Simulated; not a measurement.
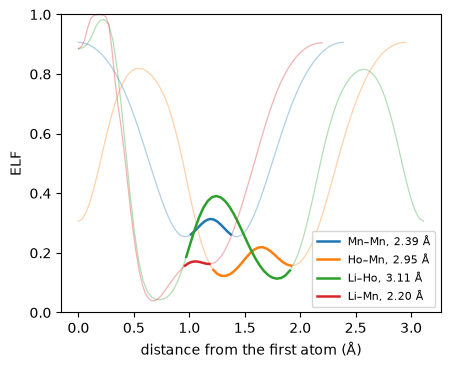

*LiHoMn$_{2}$. Electron localisation function along straight lines between neighbouring atoms. Thin, pale parts lie inside the atomic spheres.*

Space group Cmcm; built by placing these elements on a known structure type; computed pressure about 22 GPa in this cell; the SCF solution may not be the lowest one; Hubbard U of 6.55 eV on Ho f and 2.78 eV on Mn d only; site moments Mn: +3.4 μB (×2), +3.2 μB (×2), −3.2 μB (×2) and −3.4 μB (×2); Ho: +4.1 μB (×2) and −4.1 μB (×2) in one cell of 16 atoms (antiferromagnetic in this solution, which needn't be the ground state, with every nearest magnetic neighbour opposed); the program warned that a starting moment wasn't kept; spin-polarised.

The calculation used an electronic-structure code, DFT, PAW plane waves, PBE+U.

In a PAW calculation such maps are meaningful between the atoms, not at the nuclei.

Q: What can be read from the curves?

A: Mn–Mn (2.39 Å): the ELF is about 0.30 at the midpoint.
Ho–Mn (2.95 Å): the ELF is about 0.15 at the midpoint: no localised pair shows between them.
Li–Ho (3.11 Å): the ELF is about 0.20 at the midpoint: no shared electron pair shows on this line.
Li–Mn (2.20 Å): the ELF is about 0.15 at the midpoint; no localised pair shows between them.

Run time: the run behind this (8 atoms in its input) took 5.3 min of wall time on one thread (processor not recorded). The program was a development build.
